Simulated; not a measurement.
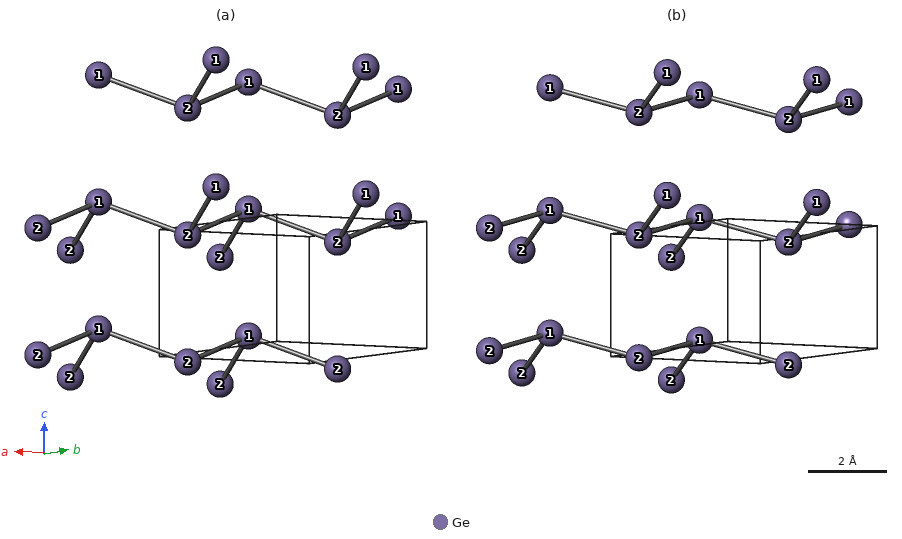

The structure of a crystal of Ge (a generated structure, set up in P-3m1) before (left) and after (right) a relaxation, at one scale.

A ball-and-stick model of the cell of the calculation, repeated 2 × 1 × 2 with one cell outlined, seen from a free direction.

The run lets cell and atoms move.

Computed with Kohn-Sham DFT of a periodic cell, PBE0, built-in PAW.

Input
```yaml
crystal:
  lattice:
    - [4.09041, 0.0, 0.0]
    - [-2.0452, 3.5424, 0.0]
    - [0.0, 0.0, 3.32658]
  atoms:
    - { symbol: Ge, position: [0.66667, 0.33333, 0.14086] }
    - { symbol: Ge, position: [0.33333, 0.66667, 0.85914] }
hamiltonian:
  xc: pbe0
  pseudopotentials: { kind: paw }
kpoints:
  mp_grid: { grid: [4, 4, 4] }
scf:
  occupations: { method: fermi_dirac, width: 0.05 }
output:
  forces: true
  stress: true
  eigenvalues: true
relax:
  f_tol: 0.01
  max_steps: 40
  cell: { stress_tol: 0.05 }
```

Describe what moved and what it gained.

After 4 accepted moves (5 points after the start) the energy has fallen by 45.1 meV per atom. The largest force component goes from 0.47 to 0.00092 eV/Å. Pressure: −3.02 GPa at the start and 0.02 GPa at the end. At 1 point the geometry stayed and the basis and grid were re-selected for the new cell (energy shift of 0.2 meV per atom at most each time). The largest moves relative to the cell, 0.095 Å, are those of Ge1 and Ge2. Ge1 goes along −c. The drawn cell changes as follows: a = b 4.090 → 4.081 Å (−0.2 %), c 3.327 → 3.216 Å (−3.3 %); the volume changes by −3.8 %. Among the contacts that change: Ge1–Ge2 2.541 → 2.463 Å. Among the angles between lasting bonds that change: Ge2–Ge1–Ge2 107.2° → 111.9°. The space group stays P-3m1 (No. 164).

Limits of the set-up: the k-point mesh is coarse for a cell with partly filled bands.

Run time: the PBE0 cell relaxation behind this (2 atoms in its input) needed 36 s (wall time) on one NVIDIA H100 GPU, with 2 threads of AMD EPYC 7R13 (Zen 3). The host was shared with other jobs. The program was a development build.
